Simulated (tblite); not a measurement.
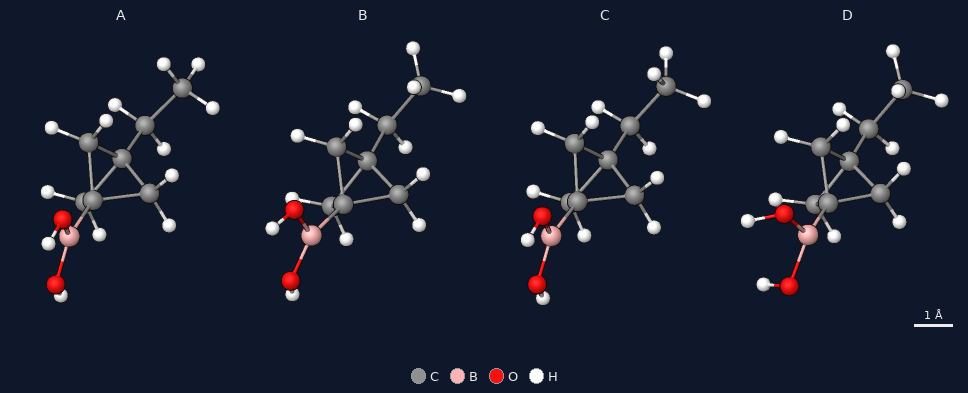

4 geometries from one relaxation of C7H13BO2, in shuffled order. A ball-and-stick model, seen from a free direction.

Level of theory: tblite 0.8.0, GFN2-xTB geometry optimisation, gas phase. 

> Order the frames from highest to lowest energy.

D, B, C, A. They are steps 0, 12, 43, 99, at +262.3 kJ/mol, +37.1 kJ/mol, +6.64 kJ/mol relative to the last. The atom that moves furthest after the best rigid fit is an H atom (1.18 Å). By element the largest moves are H 1.18 Å, B 0.34 Å, C 0.27 Å, O 0.21 Å. Near-neighbour distances that change, for instance: B–C 1.444 → 1.584 Å, B–O 1.482 → 1.347 Å, C–C 1.395 → 1.508 Å, C–C 1.462 → 1.538 Å. Among the angles between lasting bonds that change: C–C–H 107.8° → 117.0°, B–O–H 106.0° → 114.0°, O–B–O 110.9° → 118.2°. Groups turn about B–O by about 65°, B–O by about 60°, C–C by about 50°. Over 99 geometry steps the energy falls by 262.3 kJ/mol. Cost: 0.65 s on 1 thread of Arm Neoverse V2, with other jobs on the host.
